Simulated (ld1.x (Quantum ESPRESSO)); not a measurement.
**Be: generating and testing an ultrasoft potential**

Aim: build the potential from the settings below, then test how well it stands in for the atom: other configurations, scattering, ghost states and the plane-wave cutoff that it needs.

The numbers are computed with ld1.x (Quantum ESPRESSO) 7.5 (PBEsol, scalar-relativistic, spin-unpolarised reference atom).

**1. The design**

Typed settings, in words:

```json
{
  "element": "beryllium (Be, Z = 4)",
  "type": "ultrasoft",
  "frozen core": "none",
  "valence charge": "4",
  "reference configuration": "1s2 2s2 2p0",
  "partial waves": "1s (bound): rcut 0.65, rcutus 0.75 bohr; 2s (bound): rcut 0.65, rcutus 0.75 bohr; 2p (bound, empty): rcut 2.80, rcutus 3.85 bohr; 2p channel at 0.55 Ry: rcut 2.80, rcutus 3.85 bohr; 3d channel at 0.05 Ry: rcut 3.20, rcutus 3.50 bohr; 3d channel at 0.4 Ry: rcut 3.20, rcutus 3.50 bohr",
  "local potential": "all-electron potential smoothed inside 2.20 bohr (lloc = -1)",
  "core correction": "not asked for",
  "augmentation charge": "built from norm-conserving waves at rcut, not smoothed further"
}
```

**2. The generation run**

Contents of Be.in:

```
 &input
   title='Be', zed=4., rel=1, dft='PBESOL', iswitch=3,
   config='[He] 2s2 2p0 3d-2',
   nld=3, rlderiv=4.20, eminld=-10.0, emaxld=5.0, deld=0.04
 /
 &inputp
   pseudotype=3, tm=.true., lloc=-1, rcloc=2.20,
   nlcc=.false.,
   file_pseudopw='Be.UPF', file_wfcaegen='ae.wfc', file_wfcncgen='nc.wfc', file_beta='beta', file_chi='chi', file_wfcusgen='us.wfc'
 /
6
1S  1  0   2.00   0.00  0.65  0.75  0.0
2S  2  0   2.00   0.00  0.65  0.75  0.0
2P  2  1   0.00   0.00  2.80  3.85  0.0
2P  2  1   0.00   0.55  2.80  3.85  0.0
3D  3  2  -2.00   0.05  3.20  3.50  0.0
3D  3  2  -2.00   0.40  3.20  3.50  0.0
 &test
   configts(1)='1s2 2s2 2p0'
 /
```

Launch:

```console
$ ld1.x < Be.in > Be.out
```

Output in Be.out (without the banner and most projector matrices):

```text
     Program LD1 v.7.5
     --------------------------- All-electron run ----------------------------

     Be
     scalar relativistic calculation

     atomic number is  4.00
     dft =PBESOL   lsd =0 sic =0 latt =0  beta=0.20 tr2=1.0E-14
     Exchange-correlation= PBESOL
                           (   1   4  10   8   0   0   0)
     mesh =1041 r(mesh) = 100.85720 a.u. xmin = -7.00 dx = 0.01250
     1 Ry =  13.60569312 eV, c = 137.03599908

     n l     nl                  e(Ry)          e(Ha)          e(eV)
     1 0     1S 1( 2.00)        -7.7507        -3.8754      -105.4541
     2 0     2S 1( 2.00)        -0.4074        -0.2037        -5.5432
     2 1     2P 1( 0.00)        -0.1447        -0.0723        -1.9683

     final scf error:  1.3E-15 reached in  21 iterations

     Etot =     -29.070470 Ry,     -14.535235 Ha,    -395.523897 eV

     Ekin =      28.910303 Ry,      14.455152 Ha,     393.344715 eV
     Encl =     -67.039560 Ry,     -33.519780 Ha,    -912.119683 eV
     Eh   =      14.283620 Ry,       7.141810 Ha,     194.338551 eV
     Exc  =      -5.224833 Ry,      -2.612417 Ha,     -71.087479 eV

     normalization and overlap integrals

     s(1S/1S) =  1.000000  <r> =   0.4221  <r2> =    0.2430  r(max) =   0.2661
     s(2S/2S) =  1.000000  <r> =   2.6150  <r2> =    8.2082  r(max) =   2.0415
     s(2P/2P) =  1.000000  <r> =   3.2244  <r2> =   13.2688  r(max) =   2.3134

     ------------------------ End of All-electron run ------------------------

     --------------------- Generating US pseudopotential ---------------------

      Generating local potential from pseudized AE potential:
      Matching radius rcloc =   2.2000

      Local pseudo, rcloc= 2.201 Estimated cut-off energy=     4.85 Ry

      Wfc   1S  rcut= 0.646  Using Troullier-Martins method
      Wfc-us  1S rcutus= 0.751  Estimated cut-off energy=    89.28 Ry

      Wfc   2S  rcut= 0.646  Using Troullier-Martins method
      Wfc-us  2S rcutus= 0.751  Estimated cut-off energy=   188.13 Ry

      Wfc   2P  rcut= 2.826  Using Troullier-Martins method
      Wfc-us  2P rcutus= 3.814  Estimated cut-off energy=     5.41 Ry

      Wfc   2P  rcut= 2.826  Using Troullier-Martins method
      Wfc-us  2P rcutus= 3.814  Estimated cut-off energy=    11.00 Ry

      Wfc   3D  rcut= 3.202  Using Troullier-Martins method
      Wfc-us  3D rcutus= 3.539  Estimated cut-off energy=     8.22 Ry

      Wfc   3D  rcut= 3.202  Using Troullier-Martins method
      Wfc-us  3D rcutus= 3.539  Estimated cut-off energy=     8.61 Ry

     ------------------- End of pseudopotential generation -------------------

     [... the all-electron block is printed once more ...]


     Computing logarithmic derivative in   4.18905

       Warning: n=1, l=0 expected 0 nodes, found 1
       Setting wfc to zero for this iteration
       (This warning will only be printed once per wavefunction)

     Computing logarithmic derivative in   4.18905
     Computing the partial wave expansion
     R is outside the sphere for l=    0 j= 0.00
     R is outside the sphere for l=    0 j= 0.00
     R is outside the sphere for l=    1 j= 0.00
     R is outside the sphere for l=    1 j= 0.00
     R is outside the sphere for l=    2 j= 0.00
     R is outside the sphere for l=    2 j= 0.00

     ---------------------- Testing the pseudopotential ----------------------

     Be
     scalar relativistic calculation

     atomic number is  4.00   valence charge is  4.00
     dft =PBESOL   lsd =0 sic =0 latt =0  beta=0.20 tr2=1.0E-14
     mesh =1041 r(mesh) = 100.85720 xmin = -7.00 dx = 0.01250

     n l     nl             e AE (Ry)        e PS (Ry)    De AE-PS (Ry)
     1 0     1S   1( 2.00)       -7.75073       -8.08863        0.33790  !
     2 0     2S   1( 2.00)       -0.40742       -0.36906       -0.03836  !
     2 1     2P   1( 0.00)       -0.14467       -0.18807        0.04340  !

     eps = 6.5E-15  iter = 25

     Etot =     -29.070470 Ry,     -14.535235 Ha,    -395.523897 eV
     Etotps =   -28.725148 Ry,     -14.362574 Ha,    -390.825550 eV

     Ekin =      13.036899 Ry,       6.518449 Ha,     177.376041 eV
     Encl =     -28.055161 Ry,     -14.027581 Ha,    -381.709916 eV
     Ehrt =      13.257260 Ry,       6.628630 Ha,     180.374208 eV
     Ecxc =      -4.935333 Ry,      -2.467666 Ha,     -67.148625 eV
     Epseu=     -22.028812 Ry,     -11.014406 Ha,    -299.717257 eV

     ---------------------- End of pseudopotential test ----------------------
```

It took 1.9 s on 1 thread of Neoverse-V1, shared host. This counts the later configuration tests of the new file too.

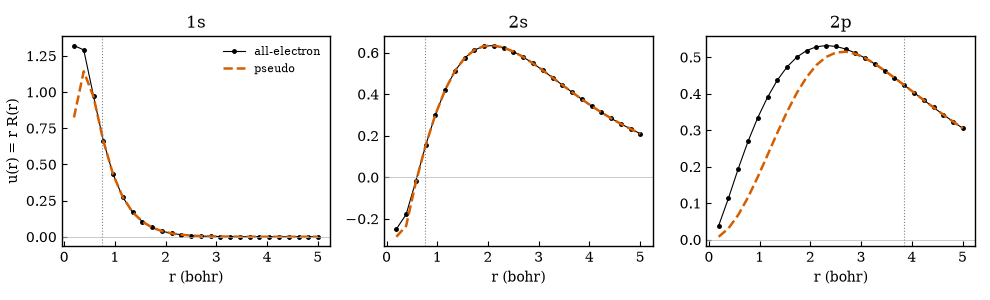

Bound waves of the atom and their pseudo partners (1s, 2s, 2p), with the matching radii dotted. The curves join 26 sampled radii.

**3. Transferability test**

Contents of Be.test.in:

```
 &input
   title='Be', zed=4., rel=1, dft='PBESOL', iswitch=2,
   config='[He] 2s2 2p0 3d-2'
 /
 &test
   file_pseudo='Be.UPF', nconf=8,
   configts(1)='1s2 2s2 2p0',
   configts(2)='1s2 2s1 2p0',
   configts(3)='1s2 2s0 2p0',
   configts(4)='1s2 2s1.5 2p0',
   configts(5)='1s2 2s0 2p2',
   configts(6)='1s2 2s0 2p1',
   configts(7)='1s1 2s2 2p0',
   configts(8)='1s2 2s1 2p1'
 /
```

Launch:

```console
$ ld1.x < Be.test.in > Be.test.out
```

Be.test.out, the pseudopotential blocks, each with the warnings that came before it:

```text
     Warning: n=1, l=0 expected 0 nodes, found 1
     ---------------------- Testing the pseudopotential ----------------------

     Be
     scalar relativistic calculation

     atomic number is  4.00   valence charge is  4.00
     dft =PBESOL   lsd =0 sic =0 latt =0  beta=0.20 tr2=1.0E-14
     mesh =1041 r(mesh) = 100.85720 xmin = -7.00 dx = 0.01250

     n l     nl             e AE (Ry)        e PS (Ry)    De AE-PS (Ry)
     1 0     1S   1( 2.00)       -7.75073       -8.08863        0.33790  !
     2 0     2S   1( 2.00)       -0.40742       -0.36906       -0.03836  !
     2 1     2P   1( 0.00)       -0.14467       -0.18807        0.04340  !

     eps = 7.1E-15  iter = 25

     Etot =     -29.070470 Ry,     -14.535235 Ha,    -395.523897 eV
     Etotps =   -28.725148 Ry,     -14.362574 Ha,    -390.825550 eV

     Ekin =      13.036899 Ry,       6.518449 Ha,     177.376040 eV
     Encl =     -28.055161 Ry,     -14.027581 Ha,    -381.709916 eV
     Ehrt =      13.257260 Ry,       6.628630 Ha,     180.374208 eV
     Ecxc =      -4.935333 Ry,      -2.467666 Ha,     -67.148625 eV
     Epseu=     -22.028812 Ry,     -11.014406 Ha,    -299.717258 eV

     ---------------------- End of pseudopotential test ----------------------

     Warning: n=2, l=1 expected 0 nodes, found 1
     ---------------------- Testing the pseudopotential ----------------------

     Be
     [...]
     n l     nl             e AE (Ry)        e PS (Ry)    De AE-PS (Ry)
     1 0     1S   1( 2.00)       -8.59722       -8.82729        0.23008  !
     2 0     2S   1( 1.00)       -0.99787       -0.89092       -0.10695  !
     2 1     2P   1( 0.00)       -0.70944       -0.74228        0.03284  !

     eps = 7.0E-15  iter = 26

     Etot =     -28.375343 Ry,     -14.187671 Ha,    -386.066204 eV
     Etotps =   -28.100683 Ry,     -14.050342 Ha,    -382.329274 eV
     dEtot_ae =       0.695128 Ry
     dEtot_ps =       0.624465 Ry,   Delta E=       0.070663 Ry

     [...]
     ---------------------- End of pseudopotential test ----------------------

     ---------------------- Testing the pseudopotential ----------------------

     Be
     [...]
     n l     nl             e AE (Ry)        e PS (Ry)    De AE-PS (Ry)
     1 0     1S   1( 2.00)       -9.65710       -9.72331        0.06621  !
     2 0     2S   1( 0.00)       -1.52086       -1.29170       -0.22916  !
     2 1     2P   1( 0.00)       -1.25823       -1.14966       -0.10857  !

     eps = 5.3E-15  iter = 15

     Etot =     -27.072517 Ry,     -13.536259 Ha,    -368.340363 eV
     Etotps =   -26.950740 Ry,     -13.475370 Ha,    -366.683492 eV
     dEtot_ae =       1.997953 Ry
     dEtot_ps =       1.774409 Ry,   Delta E=       0.223544 Ry

     [...]
     ---------------------- End of pseudopotential test ----------------------

     ---------------------- Testing the pseudopotential ----------------------

     Be
     [...]
     n l     nl             e AE (Ry)        e PS (Ry)    De AE-PS (Ry)
     1 0     1S   1( 2.00)       -8.14391       -8.43427        0.29035  !
     2 0     2S   1( 1.50)       -0.69132       -0.62166       -0.06967  !
     2 1     2P   1( 0.00)       -0.41076       -0.46528        0.05452  !

     eps = 3.4E-15  iter = 20

     Etot =     -28.796960 Ry,     -14.398480 Ha,    -391.802605 eV
     Etotps =   -28.478387 Ry,     -14.239193 Ha,    -387.468189 eV
     dEtot_ae =       0.273510 Ry
     dEtot_ps =       0.246762 Ry,   Delta E=       0.026748 Ry

     [...]
     ---------------------- End of pseudopotential test ----------------------

     ---------------------- Testing the pseudopotential ----------------------

     Be
     [...]
     n l     nl             e AE (Ry)        e PS (Ry)    De AE-PS (Ry)
     1 0     1S   1( 2.00)       -7.94643       -8.06181        0.11539  !
     2 0     2S   1( 0.00)       -0.48015       -0.37414       -0.10601  !
     2 1     2P   1( 2.00)       -0.21388       -0.22020        0.00632  !

     eps = 7.1E-15  iter = 16

     Etot =     -28.540426 Ry,     -14.270213 Ha,    -388.312281 eV
     Etotps =   -28.414457 Ry,     -14.207228 Ha,    -386.598380 eV
     dEtot_ae =       0.530044 Ry
     dEtot_ps =       0.310691 Ry,   Delta E=       0.219353 Ry

     [...]
     ---------------------- End of pseudopotential test ----------------------

     ---------------------- Testing the pseudopotential ----------------------

     Be
     [...]
     n l     nl             e AE (Ry)        e PS (Ry)    De AE-PS (Ry)
     1 0     1S   1( 2.00)       -8.63860       -8.73802        0.09942  !
     2 0     2S   1( 0.00)       -1.00310       -0.87602       -0.12708  !
     2 1     2P   1( 1.00)       -0.71740       -0.72637        0.00897  !

     eps = 9.1E-15  iter = 27

     Etot =     -28.088202 Ry,     -14.044101 Ha,    -382.159458 eV
     Etotps =   -27.949968 Ry,     -13.974984 Ha,    -380.278682 eV
     dEtot_ae =       0.982268 Ry
     dEtot_ps =       0.775181 Ry,   Delta E=       0.207088 Ry

     [...]
     ---------------------- End of pseudopotential test ----------------------

     ---------------------- Testing the pseudopotential ----------------------

     Be
     [...]
     n l     nl             e AE (Ry)        e PS (Ry)    De AE-PS (Ry)
     1 0     1S   1( 1.00)      -11.04260      -10.70407       -0.33854  !
     2 0     2S   1( 2.00)       -1.31584       -1.16738       -0.14846  !
     2 1     2P   1( 0.00)       -1.02508       -0.90680       -0.11828  !

     eps = 7.2E-15  iter = 21

     Etot =     -19.709055 Ry,      -9.854528 Ha,    -268.155354 eV
     Etotps =   -19.223108 Ry,      -9.611554 Ha,    -261.543708 eV
     dEtot_ae =       9.361415 Ry
     dEtot_ps =       9.502040 Ry,   Delta E=      -0.140625 Ry

     [...]
     ---------------------- End of pseudopotential test ----------------------

     ---------------------- Testing the pseudopotential ----------------------

     Be
     [...]
     n l     nl             e AE (Ry)        e PS (Ry)    De AE-PS (Ry)
     1 0     1S   1( 2.00)       -7.85583       -8.07778        0.22195  !
     2 0     2S   1( 1.00)       -0.44872       -0.37160       -0.07712  !
     2 1     2P   1( 1.00)       -0.18343       -0.21638        0.03295  !

     eps = 3.1E-15  iter = 37

     Etot =     -28.806316 Ry,     -14.403158 Ha,    -391.929901 eV
     Etotps =   -28.569121 Ry,     -14.284561 Ha,    -388.702696 eV
     dEtot_ae =       0.264154 Ry
     dEtot_ps =       0.156027 Ry,   Delta E=       0.108127 Ry

     [...]
     ---------------------- End of pseudopotential test ----------------------
```

Energies count from the reference configuration 1s2 2s2 2p0; the error is all-electron less pseudo. A star marks tests that logged a warning.

| valence configuration | charge | ΔE all-electron (eV) | error AE − PS (meV) |
| --- | --- | --- | --- |
| 1s2 2s1 2p0 * | +1 | 9.458 | +961 |
| 1s2 2s0 2p0 | +2 | 27.184 | +3041 |
| 1s2 2s1.5 2p0 | +0.5 | 3.721 | +364 |
| 1s2 2s0 2p2 | 0 | 7.212 | +2984 |
| 1s2 2s0 2p1 | +1 | 13.364 | +2818 |
| 1s1 2s2 2p0 | +1 | 127.369 | -1913 |
| 1s2 2s1 2p1 | 0 | 3.594 | +1471 |

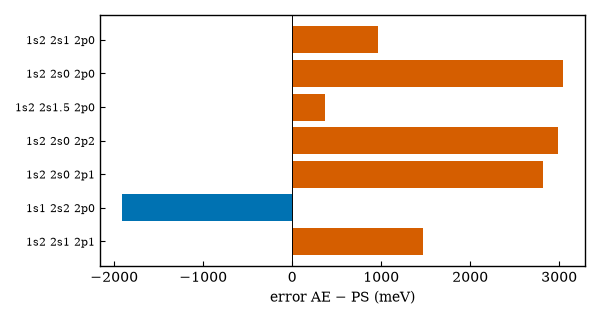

Error of the potential in each test configuration.

**4. Does it scatter like the atom?**

Taken from the files of the generation run. The phase is arctan(r·u′/u) with u = r·R, unwrapped, with energies in Ry. A pole is an energy at which the radial function vanishes at the test radius. The pseudo phase is shifted by a multiple of π to meet the all-electron one at the reference energy. Levels narrower than the energy grid can be missing from the poles. Left out: p, d, where the overlap operator is not positive , so their phases aren't trusted. The last column is the largest difference on the grid between −1 and +1 Ry.

| channel | radius (bohr) | reference (Ry) | poles AE | poles PS | window around the reference with phases within 0.05 rad (Ry) | largest difference near zero (rad) |
| --- | --- | --- | --- | --- | --- | --- |
| s | 4.19 | -0.41 | -0.26, 1.89 | -0.15, 2.20 | not even at the reference energy | 1.046 |

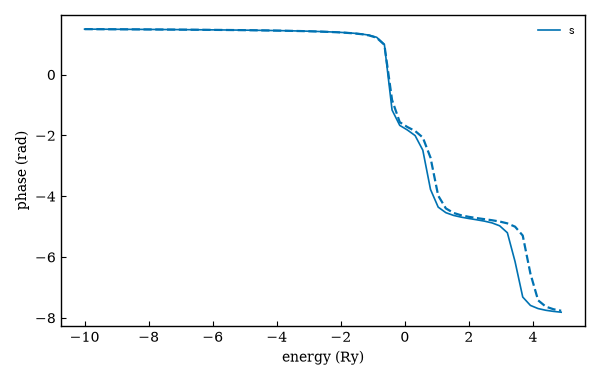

All-electron (solid) and pseudo (dashed) phases against energy.

**5. Plane-wave convergence, by spherical Bessel functions**

This step uses the generator's waves and projectors in a separate script. Basis: spherical Bessel functions vanishing at 20 bohr, q² up to the cutoff; potential fixed at the reference.

Even at 400 Ry an occupied level stays 833 mRy from its reference, so no cutoffs are read; the levels have long settled, so the basis size isn't the cause: the level found isn't the valence state, or the test fails for this file. The overlap operator is not positive in p, d (lowest eigenvalue -31.149), so the test is not defined there. The ghost test is not conclusive.

**6. What came out**

| quantity | value |
| --- | --- |
| cutoffs | not determined |
| bound ghosts | not determined |
| largest miss of a reference level | 4597 meV (1s) |
| largest test error (AE − PS) | +3041 meV, for 1s2 2s0 2p0 |
| largest phase difference near zero energy, channels read | 1.046 rad |
| lowest eigenvalue of the overlap (Bessel basis) | -31.149 (d) |

What this shows: The overlap operator is not positive definite in p, d, so a plane-wave run would break down once the basis is large enough. Already in the reference configuration the 1s level is off by 4597 meV. By total energies transferability is poor: the largest error is 3041 meV on 27.2 eV, for 1s2 2s0 2p0. Even at 400 Ry an occupied level stays 833 mRy from its reference, so no cutoffs are read; the levels have long settled, so the basis size isn't the cause: the level found isn't the valence state, or the test fails for this file. Ghosts could not be judged. Of the channels read, s scatters worst near zero energy, by up to 1.05 rad. All of this concerns the isolated atom, not yet a solid.
